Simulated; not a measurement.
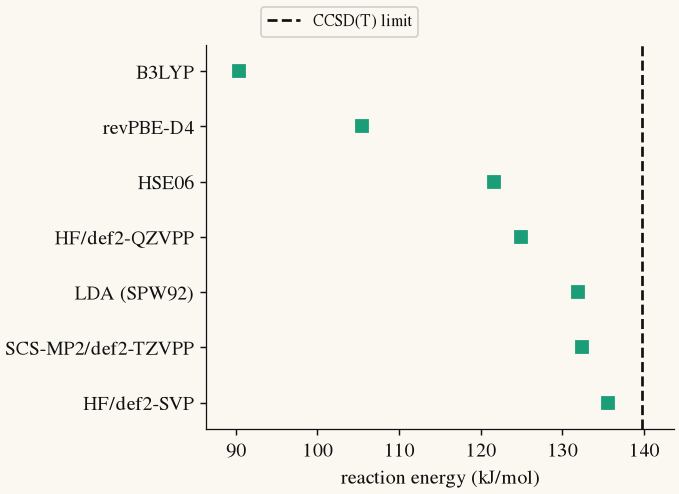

Electronic reaction energy of SnH₃S₃F ([F][Sn]([SH])([SH])[SH]) → H₂S₂ (SS) + SnHSF ([F][Sn][SH]) [singlet] (SMILES in brackets) at several levels (functionals in def2-TZVPP unless a basis is named), isolated molecules at PBE0-D4 triple-zeta geometries, minima by their frequencies, no zero-point or thermal terms. The line is frozen-core CCSD(T) at the basis limit (MP2 extrapolated from triple and quadruple zeta, plus CCSD(T) less MP2 in a smaller set). No dispersion term is added to B3LYP and HSE06. The distance of SCS-MP2/def2-TZVPP and HF/def2-SVP to the limit includes basis error. Core potentials past Kr.

> What range do the values span, the line included?

From 90.4 kJ/mol (B3LYP) to 139.7 kJ/mol (CCSD(T) limit).

> Give the values.

```
             level  kJ/mol  less CCSD(T) limit
             B3LYP    90.4               −49.4
         revPBE-D4   105.4               −34.3
             HSE06   121.7               −18.0
     HF/def2-QZVPP   125.0               −14.8
       LDA (SPW92)   131.9                −7.8
SCS-MP2/def2-TZVPP   132.3                −7.4
       HF/def2-SVP   135.6                −4.2
     CCSD(T) limit   139.7                 0.0
```

Caveats: outer-core shells are correlated without core-valence functions, which makes the correlated values less sure; spin-orbit coupling is left out, and with Sn it can shift these values.
